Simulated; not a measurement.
# Nb2Cd3: from a guess to a relaxed structure, part 3 of 3

Where does this trial cell of Nb2Cd3 go when cell and atoms are let free?

DFT PBE, scalar-relativistic, plane waves, PAW.

## Step 4: Spin check on a coarse mesh

File input.yaml:

```yaml
crystal:
  lattice:
    - [4.8260003644, 0.0, 0.0]
    - [-2.4130001822, 4.1794389143, 0.0]
    - [0.0, 0.0, 8.1194443407]
  atoms:
    - { symbol: Nb, position: [0.3333333333, 0.6666666667, 0.0], spin: 1.0 }
    - { symbol: Nb, position: [0.6666666667, 0.3333333333, 0.0], spin: 1.0 }
    - { symbol: Cd, position: [0.0, 0.0, 0.0] }
    - { symbol: Cd, position: [0.0, 0.0, 0.3326663154] }
    - { symbol: Cd, position: [0.0, 0.0, 0.6673336846] }
basis:
  ecutwfc: 420
kpoints:
  mp_grid: { grid: [6, 6, 2] }
hamiltonian:
  xc: pbe
scf:
  occupations: { method: gaussian, width: 0.1 }
  lower_state_search: "off"
output:
  forces: true
  stress: true
  eigenvalues: true
  populations: true
magnetization:
  spin_polarized: true
```

Command:

```sh
$ dft run input.yaml --threads 1 --pin off --max-ram 2560MiB --backend cpu --events-out ev --progress --plain --runs-dir out
```

Log (excerpt; [...] marks lines left out):

```text
[...]
SCF converged after 21 iterations
Magnetization: 1.3330 μB (43.6665 up, 42.3335 down)
Absolute magnetization: 1.3463 μB (∫|ρ↑−ρ↓|, with the PAW one-centre terms)
Spin contamination: 0.0073 ħ² per cell (⟨S²⟩ above its minimum at these occupations)
[...]
        0.000000       0.170237      -0.000000
        0.000000      -0.000000       0.178561
  P = ⅓ Tr σ = 0.1730 GPa (1.730 kbar)
--- Band table (eV; the first three rows and the last of 28) ---
[...]
--- Löwdin populations: 5 sites ---
  site symbol       q [e]    m [muB]
     0     Nb     13.6066     0.5578
     1     Nb     13.6066     0.5578
     2     Cd     19.0010     0.0262
     3     Cd     19.4003     0.0098
     4     Cd     19.4003     0.0098
  spilling = 0.011456 (of n_electrons = 86.000000)
```

Run time: 42 s. Hardware: 1 thread of Intel Xeon Platinum 8259CL at 2.50GHz (Skylake/Cascade Lake), shared host; peak memory 0.56 GiB.

By site:

| atom | moment in the atom's sphere (μB) | Löwdin electrons |
| --- | --- | --- |
| Nb1 | 0.31 | 13.61 |
| Nb2 | 0.31 | 13.61 |
| Cd3 | 0.01 | 19.00 |
| Cd4 | 0.02 | 19.40 |
| Cd5 | 0.02 | 19.40 |

The Löwdin counts miss 0.99 of the 86 electrons, which the atomic orbitals do not span, so they are no charges.

The same cell is solved with trial moments on Nb. The largest site moment that stays is 0.31 μB and the cell's total 1.33 μB. The workflow keeps spin only above 0.25 μB on a site, so spin is kept from here on.

## Step 5: Relaxation on the finer mesh

The end of the coarse run is made exact in the group found at a tolerance of 0.06 Å and reduced to its primitive cell.

File input.yaml:

```yaml
crystal:
  lattice:
    - [4.8260003644, 0.0, 0.0]
    - [-2.4130001822, 4.1794389143, 0.0]
    - [0.0, 0.0, 8.1194443407]
  atoms:
    - { symbol: Nb, position: [0.3333333333, 0.6666666667, 0.0], spin: 0.34 }
    - { symbol: Nb, position: [0.6666666667, 0.3333333333, 0.0], spin: 0.34 }
    - { symbol: Cd, position: [0.0, 0.0, 0.0] }
    - { symbol: Cd, position: [0.0, 0.0, 0.3326663154] }
    - { symbol: Cd, position: [0.0, 0.0, 0.6673336846] }
basis:
  ecutwfc: 420
kpoints:
  mp_grid: { grid: [12, 12, 6] }
hamiltonian:
  xc: pbe
scf:
  occupations: { method: gaussian, width: 0.1 }
output:
  forces: true
  stress: true
  eigenvalues: true
  populations: true
  write_density: true
  write_potential: true
  elf: true
  volumetric_format: npy
magnetization:
  spin_polarized: true
relax:
  adjacent_minimum: "off"
  f_tol: 0.01
  max_steps: 80
  cell: { stress_tol: 0.05 }
```

Command:

```sh
$ dft run input.yaml --threads 1 --pin off --max-ram 2560MiB --backend cpu --events-out ev --progress --plain --runs-dir out
```

Log:

```text
Warning: RAYON_NUM_THREADS=1 ignored (pool sized by the plan → 1); use --threads N
[... 9 set-up lines as earlier in the session ...]
Crystal: 5 atoms, lattice volume = 163.769 Å³
Basis set: ecut = 420 eV, 3159 PW (Γ), exchange–correlation on 72×72×120 points (8 copies of the dense FFT grid, shifted against one another)
Bands: 53, of which v1, the nominal top of the filled ones, is band 43 counted from 1 (42 counted from 0)
[... 1 set-up line as earlier in the session ...]
Space group: P6/mmm (ITA 191), of the structure as read, at distance tolerance 5.5e-5 Å
Magnetic group: BNS 191.233 (UNI 1463), of the structure as read, at distance tolerance 5.5e-5 Å
k-points: 76 of 864
[... 5 set-up lines as earlier in the session ...]
Initial density: superposition of atomic densities (chi_scale 0.1, normalization cell)
Starting moments: Σ|m| = 0.68 μB on 2 of 5 sites
[... 2 set-up lines as earlier in the session ...]
SCF iter   1: F=—  HF=-33863.521845 eV  |F-HF|=—  |Δ(HF+E_count)|=         —  Δρ=1.98e-2 (↑1.98e-2 ↓1.88e-2)  dr2=6.29e0  dr2_m=4.13e-3  M=0.767 μB ∫|m|=0.769 μB  β_m=0.30  ethr=3.10e-3  ⟨swp⟩=6.1  Hψ=27219  notcnv=0  defer=10
Mixer restart at iter 1: flushing history
preconditioner: auto → none  [metal: Δε(μ)=0.004 eV  Ē_g=8.126 eV  σ=0.100 eV  W_gap=0.02  n_scr=36 (ndim 8)  ℏωp=19.7 eV  f_vac=0.221  D(μ)=8.36/eV (n_scr^D=84)  sad-step TF]
SCF iter   2: F=—  HF=-33862.963089 eV  |F-HF|=—  |Δ(HF+E_count)|=   5.59e-1  Δρ=1.46e-2 (↑1.46e-2 ↓1.41e-2)  dr2=4.08e0  dr2_m=2.18e-3  M=0.786 μB ∫|m|=0.789 μB  β_m=0.57  ethr=3.10e-3  ⟨swp⟩=2.0  Hψ=9741  notcnv=0  defer=150
SCF iter   3: F=—  HF=-33862.470068 eV  |F-HF|=—  |Δ(HF+E_count)|=   4.93e-1  Δρ=1.05e-2 (↑1.05e-2 ↓9.61e-3)  dr2=3.30e0  dr2_m=2.04e-3  M=0.768 μB ∫|m|=0.782 μB  β_m=0.45  ethr=3.10e-3  ⟨swp⟩=3.7  Hψ=13662  notcnv=0  defer=369
SCF iter   4: F=—  HF=-33862.128266 eV  |F-HF|=—  |Δ(HF+E_count)|=   3.42e-1  Δρ=3.10e-3 (↑3.10e-3 ↓2.21e-3)  dr2=4.52e-2  dr2_m=2.92e-3  M=0.867 μB ∫|m|=0.873 μB  β_m=0.48  ethr=3.10e-3  ⟨swp⟩=2.8  Hψ=10578  notcnv=0  defer=395
SCF iter   5: F=—  HF=-33862.131977 eV  |F-HF|=—  |Δ(HF+E_count)|=         —  Δρ=1.90e-3 (↑1.90e-3 ↓1.49e-3)  dr2=1.82e-2  dr2_m=1.74e-3  M=0.928 μB ∫|m|=0.934 μB  β_m=0.48  ethr=5.26e-5  ⟨swp⟩=2.1  Hψ=13020  notcnv=0  defer=373
Mixer restart at iter 5: flushing history
SCF iter   6: F=—  HF=-33862.146686 eV  |F-HF|=—  |Δ(HF+E_count)|=   1.47e-2  Δρ=1.45e-3 (↑1.45e-3 ↓1.23e-3)  dr2=2.27e-2  dr2_m=1.54e-3  M=1.012 μB ∫|m|=1.018 μB  β_m=0.39  ethr=2.12e-5  ⟨swp⟩=2.0  Hψ=12421  notcnv=0  defer=372
SCF iter   7: F=—  HF=-33862.143446 eV  |F-HF|=—  |Δ(HF+E_count)|=   3.24e-3  Δρ=1.03e-3 (↑1.03e-3 ↓9.66e-4)  dr2=2.79e-3  dr2_m=1.19e-3  M=1.024 μB ∫|m|=1.030 μB  β_m=0.43  ethr=2.12e-5  ⟨swp⟩=2.0  Hψ=9264  notcnv=0  defer=368
SCF iter   8: F=—  HF=-33862.147127 eV  |F-HF|=—  |Δ(HF+E_count)|=   3.68e-3  Δρ=9.26e-4 (↑8.32e-4 ↓9.26e-4)  dr2=1.06e-3  dr2_m=9.84e-4  M=1.105 μB ∫|m|=1.111 μB  β_m=0.29  ethr=3.24e-6  ⟨swp⟩=2.0  Hψ=12674  notcnv=0  defer=364
SCF iter   9: F=—  HF=-33862.149503 eV  |F-HF|=—  |Δ(HF+E_count)|=   2.38e-3  Δρ=6.94e-4 (↑6.52e-4 ↓6.94e-4)  dr2=9.52e-5  dr2_m=6.70e-4  M=1.185 μB ∫|m|=1.192 μB  β_m=0.41  ethr=1.23e-6  ⟨swp⟩=2.0  Hψ=12273  notcnv=0  defer=364
SCF iter  10: F=—  HF=-33862.151744 eV  |F-HF|=—  |Δ(HF+E_count)|=   2.24e-3  Δρ=4.23e-4 (↑4.23e-4 ↓4.16e-4)  dr2=6.22e-5  dr2_m=2.53e-4  M=1.316 μB ∫|m|=1.324 μB  β_m=0.57  ethr=1.11e-7  ⟨swp⟩=3.0  Hψ=14048  notcnv=0  defer=364
SCF iter  11: F=—  HF=-33862.152601 eV  |F-HF|=—  |Δ(HF+E_count)|=   8.57e-4  Δρ=1.75e-4 (↑1.71e-4 ↓1.75e-4)  dr2=1.46e-5  dr2_m=4.01e-5  M=1.458 μB ∫|m|=1.467 μB  β_m=0.72  ethr=7.23e-8  ⟨swp⟩=3.0  Hψ=17640  notcnv=0  defer=365
SCF iter  12: F=—  HF=-33862.152667 eV  |F-HF|=—  |Δ(HF+E_count)|=   6.60e-5  Δρ=1.04e-4 (↑9.24e-5 ↓1.04e-4)  dr2=7.66e-6  dr2_m=1.34e-5  M=1.439 μB ∫|m|=1.449 μB  β_m=0.79  ethr=1.70e-8  ⟨swp⟩=3.0  Hψ=17023  notcnv=0  defer=365
SCF iter  13: F=—  HF=-33862.152699 eV  |F-HF|=—  |Δ(HF+E_count)|=   3.14e-5  Δρ=5.34e-5 (↑4.37e-5 ↓5.34e-5)  dr2=3.65e-6  dr2_m=3.17e-6  M=1.456 μB ∫|m|=1.466 μB  β_m=0.81  ethr=8.90e-9  ⟨swp⟩=2.8  Hψ=13251  notcnv=0  defer=365
SCF iter  14: F=—  HF=-33862.152703 eV  |F-HF|=—  |Δ(HF+E_count)|=   4.36e-6  Δρ=1.60e-5 (↑1.46e-5 ↓1.60e-5)  dr2=8.13e-7  dr2_m=1.51e-7  M=1.470 μB ∫|m|=1.481 μB  β_m=0.69  ethr=4.24e-9  ⟨swp⟩=3.0  Hψ=14616  notcnv=0  defer=365
SCF iter  15: F=—  HF=-33862.152704 eV  |F-HF|=—  |Δ(HF+E_count)|=   6.59e-7  Δρ=4.96e-6 (↑3.93e-6 ↓4.96e-6)  dr2=1.10e-7  dr2_m=2.02e-8  M=1.468 μB ∫|m|=1.479 μB  β_m=0.61  ethr=9.45e-10  ⟨swp⟩=2.0  Hψ=13775  notcnv=0  defer=365
SCF iter  16: F=—  HF=-33862.152704 eV  |F-HF|=—  |Δ(HF+E_count)|=   1.27e-7  Δρ=3.06e-6 (↑2.41e-6 ↓3.06e-6)  dr2=2.48e-8  dr2_m=9.64e-9  M=1.468 μB ∫|m|=1.478 μB  β_m=0.73  ethr=1.28e-10  ⟨swp⟩=2.0  Hψ=10834  notcnv=0  defer=365
SCF iter  17: F=—  HF=-33862.152704 eV  |F-HF|=—  |Δ(HF+E_count)|=   9.77e-8  Δρ=1.78e-6 (↑1.46e-6 ↓1.78e-6)  dr2=1.34e-8  dr2_m=2.04e-9  M=1.467 μB ∫|m|=1.478 μB  β_m=0.59  ethr=2.88e-11  ⟨swp⟩=2.9  Hψ=12982  notcnv=0  defer=365
SCF iter  18: F=—  HF=-33862.152704 eV  |F-HF|=—  |Δ(HF+E_count)|=   2.07e-9  Δρ=7.81e-7 (↑4.65e-7 ↓7.81e-7)  dr2=1.28e-9  dr2_m=5.11e-10  M=1.467 μB ∫|m|=1.477 μB  β_m=0.70  ethr=1.56e-11  ⟨swp⟩=11.6  Hψ=46330  notcnv=0
SCF iter  19: F=-33862.152704 eV  HF=-33862.152704 eV  |F-HF|=2.04e-10  |Δ(HF+E_count)|=   1.96e-9  Δρ=3.17e-7 (↑1.68e-7 ↓3.17e-7)  dr2=3.98e-10  dr2_m=6.67e-11  M=1.467 μB ∫|m|=1.478 μB  ethr=1.49e-12  ⟨swp⟩=6.8  Hψ=35860  notcnv=0
SCF 1 converged in 19 iterations: F = -33862.152704 eV  dr2 = 3.98e-10
relax step   1: F+E_penalty+E_count = -33862.15270379 eV  Δ(F+E_penalty+E_count) = +0.000e0 eV  max|allowed force component| = 5.624e-3 eV/Å  Δτ_max = 0.0000 Å  P = +0.377 GPa  Ω = 163.769 Å³  (19 SCF iters, dr2 threshold 1.00e-7 eV, accepted)
[... 21 lines left out ...]
relax step   2: F+E_penalty+E_count = -33862.15246655 eV  Δ(F+E_penalty+E_count) = +2.372e-4 eV  max|allowed force component| = 9.398e-3 eV/Å  Δτ_max = 0.0005 Å  P = -0.334 GPa  Ω = 166.195 Å³  energy of the carried Pulay correction = -4.936e-4 eV  (11 SCF iters, dr2 threshold 5.00e-7 eV, accepted)
[... 15 lines left out ...]
relax step   3: F+E_penalty+E_count = -33862.15452400 eV  Δ(F+E_penalty+E_count) = -2.057e-3 eV  max|allowed force component| = 7.793e-4 eV/Å  Δτ_max = 0.0004 Å  P = -0.005 GPa  Ω = 165.057 Å³  energy of the carried Pulay correction = -2.630e-4 eV  (10 SCF iters, dr2 threshold 5.00e-7 eV, accepted)
[... 12 lines left out ...]
relax step   4: F+E_penalty+E_count = -33862.15477989 eV  Δ(F+E_penalty+E_count) = -2.559e-4 eV  max|allowed force component| = 7.951e-4 eV/Å  Δτ_max = 0.0000 Å  P = -0.006 GPa  Ω = 165.057 Å³  stress off target by 1.02e-2 GPa  SCF on the basis re-selected at this cell (its energy is not comparable with the rows above)  (8 SCF iters)
basis re-selected at this cell: Δ(F+E_penalty+E_count) = -2.559e-4 eV, ΔP = -0.001 GPa vs the last step (what re-selecting the basis moved, of the pressure what is left beyond the Pulay correction that the steps carried, after the strain that the cell walked since its last selection, with what the two solves' SCF thresholds leave and, on support functions, any second-order correction that the steps lacked; it is no measure of the basis error at this ecutwfc). This SCF's stress stands 1.02e-2 GPa from its target on what of the cell is left free (relax.cell.stress_tol is 5.00e-2 GPa) and its largest allowed force component is 7.95e-4 eV/Å (relax.f_tol is 1.00e-2 eV/Å): within both
an SCF from antiferromagnetic starting moments (-0.37, 0.37, 0.00, 0.00, 0.00 Bohr magnetons, atom by atom) was not made, so that it is not known whether that order lies lower: the deck asks for what bars it, or types moments that do (magnetization.spin_polarized, in the input reference, names some of the keys), or the run goes by scf.lower_state_search: light, the default, which as a rule tries one only behind a close that has lost an order of both signs, or on which an open d or half-filled 4f shell of a PAW file has lost a moment that was set nearer to Hund's than to what is left; or, under a Hubbard U, one that names an f shell that the input leaves bare beside given moments, or a larger moment for a shell of low spin that is given one. standard, with a start from the atoms, tries one behind each close (in a relaxation, ahead of its steps or at their end). To set out from that order, type those moments (crystal.atoms[].spin; where shells were raised to Hund's moment, beside crystal.symmetry.detect: false) under scf.lower_state_search: light. The bands of the close that named these starting moments, or of the one ahead of a search that led to it (under cold or Methfessel-Paxton smearing those of the Gaussian ahead of it) read a cost of +6.02 meV for the turn to them, carried on from a small turn (+6.02 by the pairs of d shells alone)
SCF converged after 8 iterations
Magnetization: 1.5191 μB (43.7596 up, 42.2404 down)
Absolute magnetization: 1.5331 μB (∫|ρ↑−ρ↓|, with the PAW one-centre terms)
Spin contamination: 0.0097 ħ² per cell (⟨S²⟩ above its minimum at these occupations)
Per-site moments (μB) at R_I (Å): [(0.3522378497758517, 1.1536861181772982), (0.3522378497758519, 1.1536861181772982), (0.014837716864154044, 1.1141281448423033), (0.022850120350606427, 1.114128144842304), (0.022850120350606403, 1.1141281448423033)]
Free energy (F): -33862.154780 eV
Harris-Foulkes:  -33862.154780 eV  (|F-HF|=7.28e-12)
Internal energy: -33862.124685 eV  (E = F + TS)
E sigma→0 (E₀):  -33862.139732 eV
Entropy (-TS):   -0.030095 eV (-6.019 meV/atom)
Fermi energy:    7.972548 eV
--- Per-component energies (eV) ---
  E_band       = -1943.055120
  E_kinetic    = 2299.125446
  E_local      = -16278.830758  (includes V_loc(G=0)·N_el)
  E_nonlocal   = 339.811636
  E_hartree    = 7305.984351
  E_xc         = -876.759254
  E_vxc        = -1084.650578  (∫ρ·V_xc dr)
  E_paw        = -18393.489047  (= ΣΔE_a)
  E_vpaw       = -1830.479506  (= ΣTr[D̂ρ^β])
  E_aug_tail   = 0.000055  (compensation charges beyond the density's cutoff)
  E_ewald      = -8257.967113
  E_smearing   = -0.030095  (= −TS)
  E_closure    = 0.000000  (closes the sum)
  Σ components = -33862.154780   (vs F -33862.154780, Δ=0.00e0)
--- Forces (eV/Å), atoms counted from 1 ---
  atom   1  Nb     0.00000000    -0.00000000    -0.00000000
  atom   2  Nb    -0.00000000     0.00000000     0.00000000
  atom   3  Cd    -0.00000000    -0.00000000     0.00000000
  atom   4  Cd     0.00000000     0.00000000     0.00079507
  atom   5  Cd     0.00000000    -0.00000000    -0.00079507
  max |Σ_I F_I| component: 3.35e-17 eV/Å
--- Stress (GPa, compression-positive) ---
       -0.010177      -0.000000       0.000000
        0.000000      -0.010177       0.000000
        0.000000       0.000000       0.001884
  P = ⅓ Tr σ = -0.0062 GPa (-0.062 kbar)
--- Band table (eV; the first three rows and the last of 152) ---
  k-point 0 ↑: bands = ["-94.6795", "-94.4508", "-94.4468", "-55.7309", "-55.7293", "-55.7293", "-55.5381", "-55.5026", "-55.5026", "-55.4980", "-55.4980", "-55.4763", "-46.8561", "-46.6550", "-23.1988", "-23.1988", "-23.0760", "-22.8864", "-22.4716", "-22.4716", "-1.5943", "-0.8103", "-0.8103", "-0.6871", "-0.6871", "-0.5608", "-0.5608", "-0.3881", "-0.2891", "-0.2891", "-0.2247", "-0.2247", "-0.0234", "0.1343", "0.1343", "1.7397", "4.6908", "4.9318", "6.5377", "6.5377", "7.4145", "7.4145", "7.7364", "8.1398", "8.1398", "9.5675", "9.7717", "9.7717", "12.1975", "12.1975", "12.2261", "12.6708", "13.8288"]
[... 3 lines left out ...]
--- Relaxed structure (3 steps of the walk, 3 accepted, 1 SCFs on fresh bases) ---
  F+E_penalty+E_count = -33862.15477989 eV   max|allowed force component| = 7.951e-4 eV/Å   (the final SCF, on the basis selected at the relaxed cell)
  cell:  # Å, volume = 165.0565 Å³
    - [4.8442253882908926, 0.0, -3.63369503866661e-19]
    - [-2.4221126941454463, 4.195222247917449, 1.816847519333303e-19]
    - [-6.113465062077226e-19, -3.810906709754844e-34, 8.121820994561768]
  atoms:
    - { symbol: Nb, position: [0.3333333333333334, 0.666666666666667, -1.9551432862269595e-35] }
    - { symbol: Nb, position: [0.6666666666666669, 0.3333333333333334, 1.8055593228630336e-35] }
    - { symbol: Cd, position: [-3.1415856211465747e-34, -4.3008993590582575e-35, 2.3182538441796384e-69] }
    - { symbol: Cd, position: [3.601341810047034e-21, 4.915313553209436e-35, 0.33255063323578654] }
    - { symbol: Cd, position: [-3.601341810046655e-21, 4.915313553209437e-35, 0.6674493667642136] }
--- Löwdin populations: 5 sites ---
  site symbol       q [e]    m [muB]
     0     Nb     13.5934     0.6391
     1     Nb     13.5934     0.6391
     2     Cd     19.0157     0.0294
     3     Cd     19.4199     0.0095
     4     Cd     19.4199     0.0095
  spilling = 0.011137 (of n_electrons = 86.000000)
```

Run time: 10 min. Hardware: 1 thread of Intel Xeon Platinum 8259CL at 2.50GHz (Skylake/Cascade Lake), shared host; peak memory 1.1 GiB.

Relaxation path:

| step | E - E(step 1) (eV/cell) | largest force component (eV/Å) | pressure (GPa) | volume (Å³) |
| --- | --- | --- | --- | --- |
| 1 | 0.0000 | 0.0056 | 0.38 | 163.77 |
| 2 | 0.0002 | 0.0094 | -0.33 | 166.20 |
| 3 | -0.0018 | 0.0008 | -0.01 | 165.06 |
| 4 | -0.0021 | 0.0008 | -0.01 | 165.06 |

Step 1 is the start. Step 4 repeats the geometry before it on a plane-wave basis chosen anew for that cell, so its energy need not be comparable with the rows above.

|  | before | after | change |
| --- | --- | --- | --- |
| a (Å) | 4.826 | 4.844 | +0.4 % |
| b (Å) | 4.826 | 4.844 | +0.4 % |
| c (Å) | 8.119 | 8.122 | 0.0 % |
| volume (Å³/atom) | 32.75 | 33.01 | +0.8 % |
| shortest distance (Å) | 2.701 | 2.701 | 0.0 % |
| space group (0.01 Å) | P6/mmm | P6/mmm | same |

The run keeps the 24 symmetry operations of the start, so it could not have lowered the symmetry.

By site:

| atom | moment in the atom's sphere (μB) | Löwdin electrons |
| --- | --- | --- |
| Nb1 | 0.35 | 13.59 |
| Nb2 | 0.35 | 13.59 |
| Cd3 | 0.01 | 19.02 |
| Cd4 | 0.02 | 19.42 |
| Cd5 | 0.02 | 19.42 |

The Löwdin counts miss 0.96 of the 86 electrons, which the atomic orbitals do not span, so they are no charges.

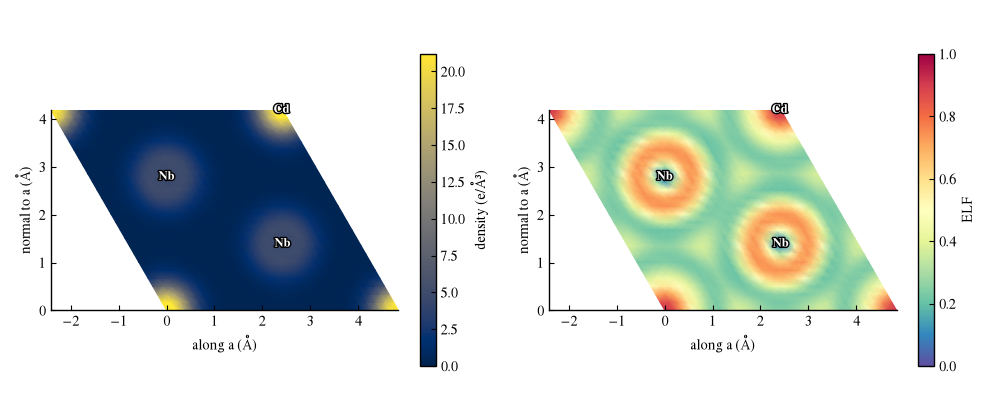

Density (left) and ELF (right) in a lattice plane of the grid's cell (edges 4.84 and 4.84 Å, at 0.000 of the third edge), which holds Nb and Cd. Only atoms in the plane are labelled; the density scale stops at 21.18 e/Å³. Both are smooth fields of the valence electrons: close to the nuclei they are not physical.

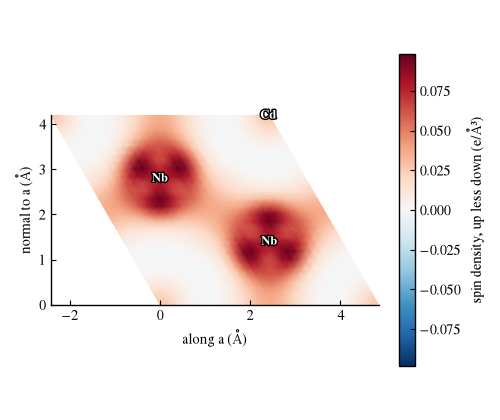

Spin density in a lattice plane of the grid's cell (edges 4.84 and 4.84 Å, at 0.000 of the third edge), which holds Nb and Cd.

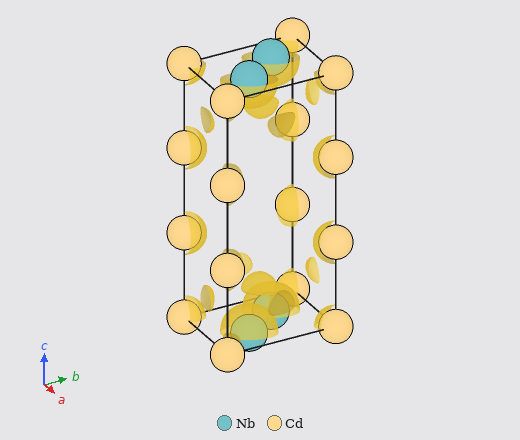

Surface of ELF = 0.44, drawn in one cell.

Outside the cores ELF peaks at 0.50 between the atoms, 1.8 Å from Nb.

## Step 6: Outcome

The summary covers parts 1 to 3. Changes of volume or cell count from the first structure of part 1.

```
                              quantity                                                                       value
symmetry at the end (tolerance 0.05 Å)                                                space group P6/mmm (No. 191)
                     conventional cell  a = 4.844 Å, b = 4.844 Å, c = 8.122 Å, α = 90.00°, β = 90.00°, γ = 120.00°
                                volume                                                               33.01 Å³/atom
              energy over the elements                                                               +1.16 eV/atom
                       gap on the mesh                                                                none (metal)
                          total moment                                                                1.52 μB/cell
```

In words: The space group P6/mmm (No. 191) is kept, and the volume per atom grows by 52.3 % from the first guess. The formation energy is positive, so the separate elements lie lower. No finished test with a distortion of lower symmetry is shown, so the end may be a saddle point. Other magnetic orders were not searched.
